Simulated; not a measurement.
# BaCS3 (built on the sites of a database entry of BaCO3): a soft mode frozen in, part 2 of 2

Wanted: the energy along a soft mode of BaCS3 (built on the sites of a database entry of BaCO3) and the structure at the end.

DFT PBEsol, scalar-relativistic, plane waves, PAW.

So far, highest frequency on the path or at a solved wavevector (cm⁻¹): step 2 (phonons on a q mesh) 943. Also lowest frequency on the path (cm⁻¹): step 2 -54.9.

The structure was built from a prototype and need not be the compound's stable phase.

## Step 5: Energy along the mode, all amplitudes (two of the runs are shown above)

An imaginary frequency means negative curvature, so the energy should fall and then rise again as anharmonic terms take over.

Numbers from this step:

| Property | Result |
| --- | --- |
| depth at the lowest point sampled | 4.37 meV/atom |
| largest atomic shift at that point | 0.32 Å |

The energy from the parent by largest atomic shift:

```
largest atomic shift (Å)  energy from the parent (meV/atom)
                   0.000                                  0
                   0.040                             -0.152
                   0.080                             -0.591
                   0.140                              -1.67
                   0.220                              -3.40
                   0.320                              -4.37
                   0.450                               1.31
                   0.600                               29.1
```

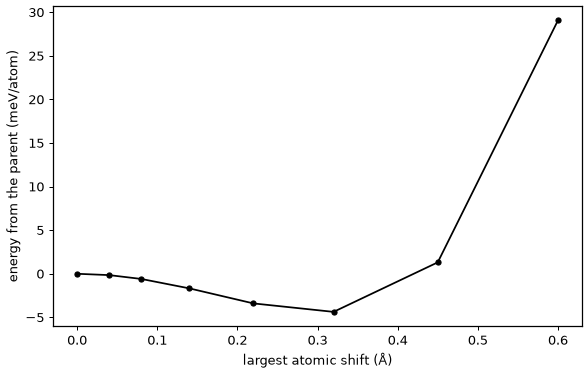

Energy from the parent against largest atomic shift.

Displacement at unit largest shift by atom:

```
atom  x (Å)  y (Å)  z (Å)  size
 Ba1  -0.32   0.21   0.00  0.39
 Ba2   0.32  -0.21   0.00  0.39
  C3   0.49  -0.32   0.00  0.59
  C4  -0.49   0.32   0.00  0.59
  S5   0.48  -0.28  -0.36  0.66
  S6  -0.48   0.28   0.36  0.66
  S7   0.51  -0.33   0.80  1.00
  S8  -0.51   0.33  -0.80  1.00
  S9   0.45  -0.33  -0.43  0.71
 S10  -0.45   0.33   0.43  0.71
```

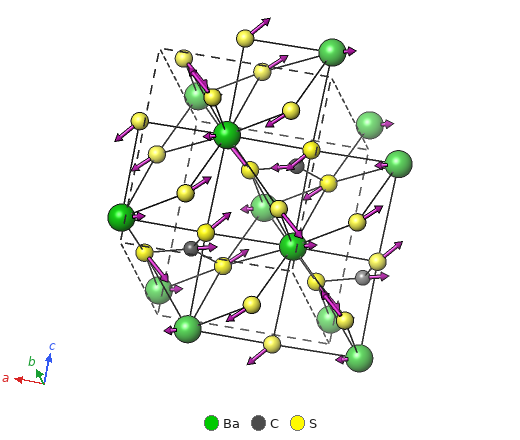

Displacement at unit largest shift as arrows, the longest 1.00 Å. Some periodic images of atoms are drawn too.

The lowest of the steps tried is at 0.32 Å, 4.37 meV/atom below the parent; the bottom of the well need not coincide with a step.

## Step 6: Relaxation from the frozen mode

Starting from the lowest point found, all atoms and the cell are let go, so that strain and other modes of the same symmetry can join in.

input.yaml reads:

```yaml
crystal:
  lattice:
    - [6.4782006351, 0.0, 0.0]
    - [3.2391003176, 5.6102863208, 0.0]
    - [0.0, 3.7401908806, 6.0941768097]
  atoms:
    - { symbol: Ba, position: [0.0308337361, 0.9062988393, 0.1585731216] }
    - { symbol: Ba, position: [0.5748816783, 0.882270332, 0.6585731216] }
    - { symbol: C, position: [0.2592323578, 0.5303131555, 0.6770890132] }
    - { symbol: C, position: [0.6921603176, 0.5669014936, 0.1770890132] }
    - { symbol: S, position: [0.0944492015, 0.4007737826, 0.6464584125] }
    - { symbol: S, position: [0.5442044013, 0.4069869302, 0.1844344775] }
    - { symbol: S, position: [0.5752333625, 0.3573804793, 0.7072250346] }
    - { symbol: S, position: [-0.0216476781, 0.4503802335, 0.1236678554] }
    - { symbol: S, position: [0.0933620508, 0.8577122604, 0.6426558879] }
    - { symbol: S, position: [0.5452915519, 0.8649805341, 0.1882370021] }
kpoints:
  mp_grid: { grid: [6, 6, 6] }
hamiltonian:
  xc: pbesol
scf:
  occupations: { method: fixed }
output:
  forces: true
  stress: true
  eigenvalues: true
relax:
  adjacent_minimum: "off"
  f_tol: 0.002
  max_steps: 120
  cell: { stress_tol: 0.03 }
```

On the command line:

```
dft run input.yaml --threads 8 --pin off --max-ram 14336MiB --backend cpu --events-out ev --progress --plain --runs-dir out
```

Numbers of over 12 decimals in the logs are rounded to 6 here.

Log:

```text
[...]
Crystal: 10 atoms, lattice volume = 221.490 Å³
Basis set: ecut = 420 eV, 4323 PW (Γ), exchange–correlation on 90×90×96 points (8 copies of the dense FFT grid, shifted against one another)
Bands: 42, of which v1, the nominal top of the filled ones, is band 32 counted from 1 (31 counted from 0)
Symmetry: 1 space group operations
[...]
k-points: 112 of 216 (time reversal used)
[...]
SCF iter   1: F=—  HF=-17535.555121 eV  |F-HF|=—  |Δ(HF+E_count)|=         —  Δρ=4.99e-3  dr2=7.89e-2  ethr=1.77e-3  ⟨swp⟩=4.6  Hψ=18556  notcnv=0  defer=880
[...]
SCF iter   8: F=-17535.533544 eV  HF=-17535.533544 eV  |F-HF|=1.60e-9  |Δ(HF+E_count)|=   1.24e-8  Δρ=1.76e-6  dr2=9.80e-9  ethr=1.56e-10  ⟨swp⟩=4.9  Hψ=16099  notcnv=0
SCF 1 converged in 8 iterations: F = -17535.533544 eV  dr2 = 9.80e-9
[...]
relax step   1: F+E_penalty+E_count = -17535.53354377 eV  Δ(F+E_penalty+E_count) = +0.000e0 eV  max|allowed force component| = 3.603e-1 eV/Å  Δτ_max = 0.0000 Å  P = -0.318 GPa  Ω = 221.490 Å³  (8 SCF iters, dr2 threshold 1.00e-7 eV, accepted)
Crystal: 10 atoms, lattice volume = 225.347 Å³
Basis set: ecut = 420 eV, 4393 PW (Γ), exchange–correlation on 90×90×96 points (8 copies of the dense FFT grid, shifted against one another)
[...]
iter 1 solved again at ethr=4.41e-4 eV; its pass at ethr=3.10e-3 eV (dr2=2.82e-1 eV) is discarded
[...]
SCF iter   7: F=-17535.565224 eV  HF=-17535.565224 eV  |F-HF|=1.28e-7  |Δ(HF+E_count)|=   3.11e-7  Δρ=1.20e-5  dr2=4.22e-7  ethr=1.56e-9  ⟨swp⟩=15.5  Hψ=33427  notcnv=0
SCF 2 converged in 7 iterations: F = -17535.565224 eV  dr2 = 4.22e-7
relax step   2: F+E_penalty+E_count = -17535.56522375 eV  Δ(F+E_penalty+E_count) = -3.168e-2 eV  max|allowed force component| = 3.447e-1 eV/Å  Δτ_max = 0.1450 Å  P = -0.442 GPa  Ω = 225.347 Å³  energy of the carried Pulay correction = -1.222e-3 eV  (7 SCF iters, dr2 threshold 1.00e-6 eV, accepted)
Crystal: 10 atoms, lattice volume = 226.465 Å³
Basis set: ecut = 420 eV, 4413 PW (Γ), exchange–correlation on 90×90×96 points (8 copies of the dense FFT grid, shifted against one another)
[...]
SCF iter   7: F=-17535.499520 eV  HF=-17535.499520 eV  |F-HF|=7.33e-8  |Δ(HF+E_count)|=   2.02e-7  Δρ=6.87e-6  dr2=1.80e-7  ethr=1.56e-9  ⟨swp⟩=15.0  Hψ=31367  notcnv=0
SCF 3 converged in 7 iterations: F = -17535.499520 eV  dr2 = 1.80e-7
relax step   3: F+E_penalty+E_count = -17535.49951995 eV  Δ(F+E_penalty+E_count) = +6.570e-2 eV  max|allowed force component| = 1.063e0 eV/Å  Δτ_max = 0.1040 Å  P = -0.469 GPa  Ω = 226.465 Å³  energy of the carried Pulay correction = -1.572e-3 eV  (7 SCF iters, dr2 threshold 1.00e-6 eV, rejected (line search))
[... from here on, the SCF cycles and remarks between the steps are left out ...]
relax step   4: F+E_penalty+E_count = -17535.58630969 eV  Δ(F+E_penalty+E_count) = -2.109e-2 eV  max|allowed force component| = 2.394e-1 eV/Å  Δτ_max = 0.0515 Å  P = -0.289 GPa  Ω = 225.345 Å³  energy of the carried Pulay correction = -1.221e-3 eV  (11 SCF iters, accepted)
relax step   5: F+E_penalty+E_count = -17535.60637401 eV  Δ(F+E_penalty+E_count) = -2.006e-2 eV  max|allowed force component| = 1.191e-1 eV/Å  Δτ_max = 0.1000 Å  P = -0.007 GPa  Ω = 226.626 Å³  energy of the carried Pulay correction = -1.622e-3 eV  (7 SCF iters, dr2 threshold 1.00e-6 eV, accepted)
relax step   6: F+E_penalty+E_count = -17535.60889270 eV  Δ(F+E_penalty+E_count) = -2.519e-3 eV  max|allowed force component| = 7.208e-2 eV/Å  Δτ_max = 0.0250 Å  P = +0.035 GPa  Ω = 226.369 Å³  energy of the carried Pulay correction = -1.542e-3 eV  (6 SCF iters, dr2 threshold 8.87e-7 eV, accepted)
relax step   7: F+E_penalty+E_count = -17535.62397248 eV  Δ(F+E_penalty+E_count) = -1.508e-2 eV  max|allowed force component| = 4.257e-2 eV/Å  Δτ_max = 0.1441 Å  P = -0.039 GPa  Ω = 226.180 Å³  energy of the carried Pulay correction = -1.483e-3 eV  (7 SCF iters, dr2 threshold 3.25e-7 eV, accepted)
relax step   8: F+E_penalty+E_count = -17535.62618215 eV  Δ(F+E_penalty+E_count) = -2.210e-3 eV  max|allowed force component| = 1.129e-1 eV/Å  Δτ_max = 0.0435 Å  P = -0.065 GPa  Ω = 225.177 Å³  energy of the carried Pulay correction = -1.169e-3 eV  (7 SCF iters, dr2 threshold 1.13e-7 eV, accepted)
relax step   9: F+E_penalty+E_count = -17535.63395664 eV  Δ(F+E_penalty+E_count) = -7.774e-3 eV  max|allowed force component| = 2.255e-2 eV/Å  Δτ_max = 0.0689 Å  P = -0.039 GPa  Ω = 225.266 Å³  energy of the carried Pulay correction = -1.196e-3 eV  (6 SCF iters, dr2 threshold 7.96e-7 eV, accepted)
relax step  10: F+E_penalty+E_count = -17535.63494214 eV  Δ(F+E_penalty+E_count) = -9.855e-4 eV  max|allowed force component| = 6.634e-3 eV/Å  Δτ_max = 0.0174 Å  P = -0.009 GPa  Ω = 224.911 Å³  energy of the carried Pulay correction = -1.085e-3 eV  (7 SCF iters, dr2 threshold 3.18e-8 eV, accepted)
relax step  11: F+E_penalty+E_count = -17535.63468269 eV  Δ(F+E_penalty+E_count) = +2.595e-4 eV  max|allowed force component| = 5.003e-2 eV/Å  Δτ_max = 0.0124 Å  P = -0.004 GPa  Ω = 224.670 Å³  energy of the carried Pulay correction = -1.009e-3 eV  (7 SCF iters, dr2 threshold 2.75e-9 eV, rejected (line search))
relax step  12: F+E_penalty+E_count = -17535.63503238 eV  Δ(F+E_penalty+E_count) = -9.023e-5 eV  max|allowed force component| = 1.627e-3 eV/Å  Δτ_max = 0.0062 Å  P = -0.003 GPa  Ω = 224.807 Å³  energy of the carried Pulay correction = -1.052e-3 eV  (9 SCF iters, accepted)
relax step  13: F+E_penalty+E_count = -17535.63504854 eV  Δ(F+E_penalty+E_count) = -1.616e-5 eV  max|allowed force component| = 6.293e-3 eV/Å  Δτ_max = 0.0030 Å  P = -0.000 GPa  Ω = 224.759 Å³  energy of the carried Pulay correction = -1.037e-3 eV  (8 SCF iters, accepted)
relax step  14: F+E_penalty+E_count = -17535.63504932 eV  Δ(F+E_penalty+E_count) = -7.832e-7 eV  max|allowed force component| = 3.583e-4 eV/Å  Δτ_max = 0.0011 Å  P = -0.000 GPa  Ω = 224.774 Å³  energy of the carried Pulay correction = -1.042e-3 eV  (5 SCF iters, dr2 threshold 2.48e-9 eV, accepted)
relax step  15: F+E_penalty+E_count = -17535.64034527 eV  Δ(F+E_penalty+E_count) = -5.296e-3 eV  max|allowed force component| = 5.343e-4 eV/Å  Δτ_max = 0.0000 Å  P = +0.029 GPa  Ω = 224.774 Å³  stress off target by 9.04e-2 GPa  SCF on the basis re-selected at this cell (its energy is not comparable with the rows above)  (6 SCF iters)
relax step  16: F+E_penalty+E_count = -17535.64058455 eV  Δ(F+E_penalty+E_count) = -2.393e-4 eV  max|allowed force component| = 5.483e-3 eV/Å  Δτ_max = 0.0059 Å  P = +0.016 GPa  Ω = 224.894 Å³  energy of the carried Pulay correction = -3.714e-5 eV  (6 SCF iters, dr2 threshold 2.04e-8 eV, accepted)
relax step  17: F+E_penalty+E_count = -17535.64058648 eV  Δ(F+E_penalty+E_count) = -1.931e-6 eV  max|allowed force component| = 5.435e-3 eV/Å  Δτ_max = 0.0021 Å  P = +0.001 GPa  Ω = 224.973 Å³  energy of the carried Pulay correction = -6.145e-5 eV  (6 SCF iters, dr2 threshold 1.88e-9 eV, accepted)
relax step  18: F+E_penalty+E_count = -17535.64058436 eV  Δ(F+E_penalty+E_count) = +2.125e-6 eV  max|allowed force component| = 8.391e-4 eV/Å  Δτ_max = 0.0007 Å  P = +0.002 GPa  Ω = 224.988 Å³  energy of the carried Pulay correction = -6.615e-5 eV  (5 SCF iters, dr2 threshold 1.85e-9 eV, accepted)
[...]
SCF iter   1: F=—  HF=-17535.640760 eV  |F-HF|=—  |Δ(HF+E_count)|=         —  Δρ=7.84e-6  dr2=1.75e-8  ethr=8.65e-7  ⟨swp⟩=3.0  Hψ=29523  notcnv=0  defer=896
eigensolver tolerance schedule: the retry pair's looser diagonalisation over-reported the residual by 31625.95 of it (diagonalisation noise at an unbounded share of the residual, at the tolerance the schedule requests for it); recorded, not acted on — ethr = c·dr2/N_el stays at c = 1.0e-1
[...]
SCF iter   2: F=—  HF=-17535.640678 eV  |F-HF|=—  |Δ(HF+E_count)|=   8.26e-5  Δρ=4.15e-6  dr2=4.85e-9  ethr=2.73e-11  ⟨swp⟩=3.8  Hψ=11765  notcnv=0  defer=893
[...]
SCF iter   5: F=-17535.640678 eV  HF=-17535.640678 eV  |F-HF|=3.64e-12  |Δ(HF+E_count)|=  7.28e-12  Δρ=6.18e-8  dr2=1.08e-11  ethr=1.00e-12  ⟨swp⟩=15.5  Hψ=29569  notcnv=0
SCF 19 converged in 5 iterations: F = -17535.640678 eV  dr2 = 1.08e-11
relax step  19: F+E_penalty+E_count = -17535.64067789 eV  Δ(F+E_penalty+E_count) = -9.354e-5 eV  max|allowed force component| = 8.351e-4 eV/Å  Δτ_max = 0.0000 Å  P = +0.002 GPa  Ω = 224.988 Å³  stress off target by 5.08e-3 GPa  SCF on the basis re-selected at this cell (its energy is not comparable with the rows above)  (5 SCF iters)
[...]
SCF converged after 5 iterations
Free energy (F): -17535.640678 eV
[...]
Internal energy: -17535.640678 eV  (E = F + TS)
E sigma→0 (E₀):  -17535.640678 eV
Fermi energy:    6.141801 eV
[...]
--- Forces (eV/Å), atoms counted from 1 ---
  atom   1  Ba    -0.00008979     0.00041636    -0.00045698
  atom   2  Ba     0.00032036    -0.00028966    -0.00046712
  atom   3  C     -0.00015073    -0.00004319     0.00083516
  atom   4  C     -0.00012720    -0.00010506     0.00083373
  atom   5  S     -0.00038727     0.00000394    -0.00022623
  atom   6  S     -0.00017596    -0.00034126    -0.00025578
  atom   7  S      0.00035545    -0.00013469     0.00002430
  atom   8  S      0.00027710    -0.00029166    -0.00013602
  atom   9  S     -0.00011839     0.00041137    -0.00014935
  atom  10  S      0.00009602     0.00037379    -0.00000075
  max |Σ_I F_I| component: 9.65e-7 eV/Å
--- Stress (GPa, compression-positive) ---
        0.001530       0.000031       0.002374
        0.000031       0.001583       0.001329
        0.002374       0.001329       0.002972
  P = ⅓ Tr σ = 0.0020 GPa (0.020 kbar)
--- Band table (eV; the first three rows and the last of 112) ---
  k-point 0: bands = [... 28 lower, 5.3747, 5.7782, 5.8494, 6.1418, 7.5061, 8.4026, 9.0113, 9.1128, ... 6 higher]
  k-point 1: bands = [... 28 lower, 5.3346, 5.6596, 5.8824, 6.1341, 7.5816, 8.1918, 9.0664, 9.0914, ... 6 higher]
  k-point 2: bands = [... 28 lower, 5.2447, 5.4169, 5.9528, 6.0958, 7.7076, 7.9019, 9.0460, 9.1660, ... 6 higher]
  k-point 111: bands = [... 28 lower, 4.9259, 5.1948, 5.2356, 5.9038, 8.0601, 8.4829, 9.8379, 9.9041, ... 6 higher]
--- Relaxed structure (17 steps of the walk, 15 accepted, 2 SCFs on fresh bases) ---
  F+E_penalty+E_count = -17535.64067789 eV   max|allowed force component| = 8.351e-4 eV/Å   (the final SCF, on the basis selected at the relaxed cell)
  cell:  # Å, volume = 224.9882 Å³
    - [6.428288, -0.029780, 0.360258]
    - [3.188354, 5.581950, 0.360262]
    - [0.321709, 3.926897, 6.399089]
  atoms:
    - { symbol: Ba, position: [0.013627, 0.937291, 0.157076] }
    - { symbol: Ba, position: [0.594367, 0.856553, 0.657076] }
    - { symbol: C, position: [0.273782, 0.501200, 0.675809] }
    - { symbol: C, position: [0.677008, 0.597970, 0.175811] }
    - { symbol: S, position: [0.111554, 0.361992, 0.657863] }
    - { symbol: S, position: [0.519856, 0.453685, 0.157868] }
    - { symbol: S, position: [0.585838, 0.315477, 0.725442] }
    - { symbol: S, position: [-0.040294, 0.495537, 0.115808] }
    - { symbol: S, position: [0.111346, 0.843899, 0.615808] }
    - { symbol: S, position: [0.540918, 0.860394, 0.225443] }
```

Elapsed: 8.5 min, on 8 threads of Arm Neoverse N1, shared host; peak memory 1.4 GiB; 67 min of CPU time.

Relaxation path:

```
step  energy less that of the first step (eV)  largest force component (eV/Å)  pressure (GPa)  volume (Å³)
   1                                   0.0000                          0.3603           -0.32       221.49
   2                                  -0.0317                          0.3447           -0.44       225.35
   3                                   0.0340                          1.0631           -0.47       226.46
   4                                  -0.0528                          0.2394           -0.29       225.35
   5                                  -0.0728                          0.1191           -0.01       226.63
   6                                  -0.0753                          0.0721            0.04       226.37
   7                                  -0.0904                          0.0426           -0.04       226.18
   8                                  -0.0926                          0.1129           -0.06       225.18
   9                                  -0.1004                          0.0225           -0.04       225.27
  10                                  -0.1014                          0.0066           -0.01       224.91
  11                                  -0.1011                          0.0500            0.00       224.67
  12                                  -0.1015                          0.0016            0.00       224.81
  13                                  -0.1015                          0.0063            0.00       224.76
  14                                  -0.1015                          0.0004            0.00       224.77
 15*                                  -0.1068                          0.0005            0.03       224.77
  16                                  -0.1070                          0.0055            0.02       224.89
  17                                  -0.1070                          0.0054            0.00       224.97
  18                                  -0.1070                          0.0008            0.00       224.99
 19*                                  -0.1071                          0.0008            0.00       224.99
```

Relaxation steps marked * repeat the geometry before them on a plane-wave basis chosen anew for their cell, so energy and pressure can jump there. Relaxation steps 3, 11 were tried and not accepted.

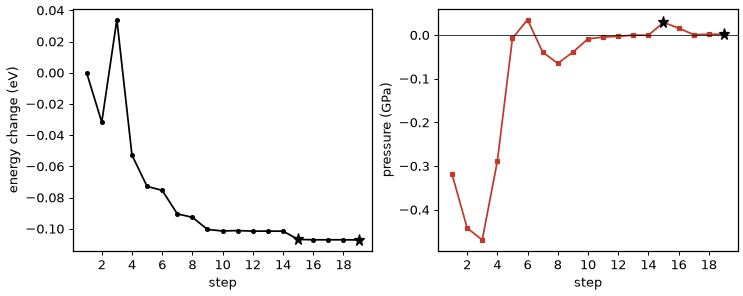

Energy and pressure along the relaxation. Stars mark steps on a basis chosen anew.

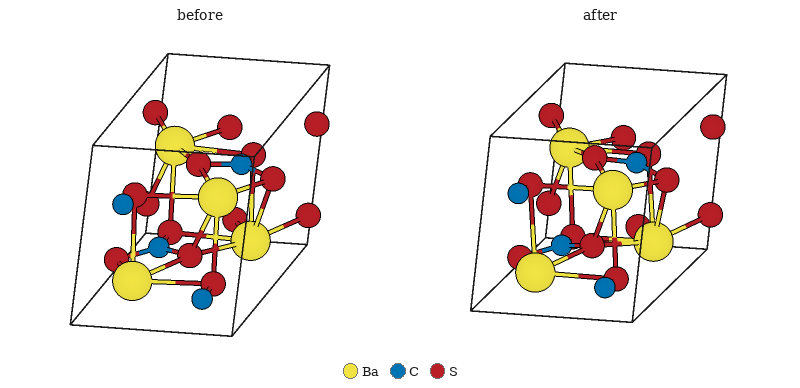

The structure before and after the relaxation, drawn at the same scale. Bonds to atoms that aren't drawn are left out.

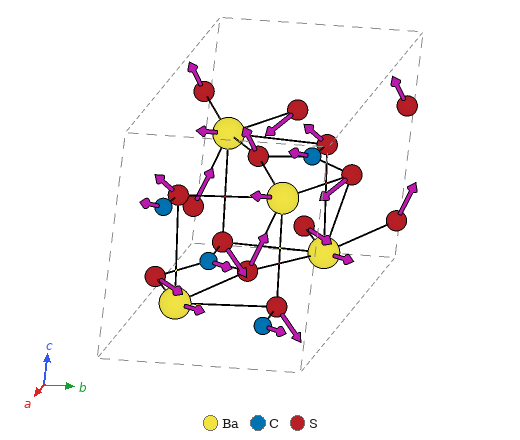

Displacements in the relaxation, exaggerated, measured against the changing cell; the longest in the cell stands for 0.27 Å. Bonds to atoms that aren't drawn are left out. Some periodic images of atoms are drawn too.

```
     cell as run  before  after  change
           a (Å)   6.478  6.438  -0.6 %
           b (Å)   6.478  6.438  -0.6 %
           c (Å)   7.150  7.515  +5.1 %
           α (°)   63.06  58.54  -7.2 %
           β (°)   90.00  84.95  -5.6 %
           γ (°)   60.00  60.43  +0.7 %
volume (Å³/atom)   22.15  22.50  +1.6 %
```

The atoms that moved most (Å, as changes of fractional coordinates times the final cell):

```
atom      dx      dy      dz  length
 S10  -0.031   0.121   0.235   0.266
  S9   0.063  -0.183  -0.170   0.258
  S8   0.022   0.222  -0.041   0.226
  S6  -0.016   0.157  -0.162   0.226
  S7  -0.060  -0.163   0.105   0.203
  S5  -0.010  -0.172   0.065   0.184
  C4   0.001   0.169  -0.002   0.169
  C3   0.000  -0.168  -0.013   0.169
```

Final coordinates:

```cif
data_structure
_symmetry_space_group_name_H-M 'P 1'
_symmetry_Int_Tables_number 1
_cell_length_a 6.4384
_cell_length_b 6.4384
_cell_length_c 7.5148
_cell_angle_alpha 58.541
_cell_angle_beta 84.953
_cell_angle_gamma 60.426
_cell_volume 224.99
loop_
_atom_site_label
_atom_site_type_symbol
_atom_site_fract_x
_atom_site_fract_y
_atom_site_fract_z
_atom_site_occupancy
Ba1 Ba 0.01363 0.93729 0.15708 1
Ba2 Ba 0.59437 0.85655 0.65708 1
C3 C 0.27378 0.50120 0.67581 1
C4 C 0.67701 0.59797 0.17581 1
S5 S 0.11155 0.36199 0.65786 1
S6 S 0.51986 0.45369 0.15787 1
S7 S 0.58584 0.31548 0.72544 1
S8 S 0.95971 0.49554 0.11581 1
S9 S 0.11135 0.84390 0.61581 1
S10 S 0.54092 0.86039 0.22544 1
```

This step gave:

- pressure: 0.002028 GPa
- gap on the k-mesh: 1.364 eV
- volume per atom: 22.50 Å³

The distorted start has space group P1; the relaxation ends in Cc.

## Step 7: The phases reached

The phases reached along the modes that were followed are set side by side.

Energies are those of the first relaxation, on the mesh of the frozen mode; space group, volume and gap are those of the last relaxation. Phases, by row:

```
                  mode frozen in  space group  energy from parent (meV/atom)  volume (Å³/atom)  gap on mesh (eV)  lowest zone-centre optical mode (cm⁻¹)  largest shift (Å)
                          parent          R3m                              0             22.15             0.691                                       –                  –
q = (-0.5, -0.5, -0.5), 55i cm⁻¹           Cm                         -12.49             22.85             1.303                                       –              0.474
q = (-0.5, -0.5, -0.5), 55i cm⁻¹           Cc                         -15.08              22.5             1.365                                       –               0.47
q = (-0.5, -0.5, -0.5), 55i cm⁻¹           Cc                         -15.08              22.5             1.364                                       –               0.47
```

## Step 8: Results

| Property | Result |
| --- | --- |
| unstable mode of the parent | q = (-0.5, -0.5, -0.5), 55i cm⁻¹ |
| depth at the lowest point sampled | 4.37 meV/atom |
| largest atomic shift at that point | 0.32 Å |
| space group reached (within 0.01 Å) | Cc |
| energy gained over the parent (first relaxation, on the mesh of the frozen mode) | 15.1 meV/atom |
| volume per atom, phase reached | 22.5 Å³ |
| gap on the k-mesh, phase reached | 1.36 eV |

Along this mode the structure falls into Cc, 15.1 meV/atom below the parent. At the parent's cell the well is 4.37 meV/atom deep on the steps tried, with its lowest point at a shift of 0.32 Å. Relaxing atoms and cell changes the gain by +10.71 meV/atom against the lowest step (energies at zero smearing). Most of the total comes from this relaxation. The modes of the phase reached were not computed on this path. Of the 3 patterns followed to their end from this parent, this one reaches the lowest energy. Each path keeps the symmetry of its pattern, so a lower phase may lie along a pattern not tried. The program warns that the interpolation holds no quadrupole term, so branches close to Γ can be off in this crystal. Spin-orbit coupling is left out, which can matter for the heavy elements here. The starting cell was built on a prototype and not taken from a measurement, so the phase need not exist.

[Logs are printed without paths, hosts, clocks, repeated set-up lines and the standing remarks that a program may print on its own settings, such as how far it seeks lower states.]

[Hosts, paths, dates, database ids (printed as entryN), source tags and the programs' standing remarks are cut or masked in the printed files.]
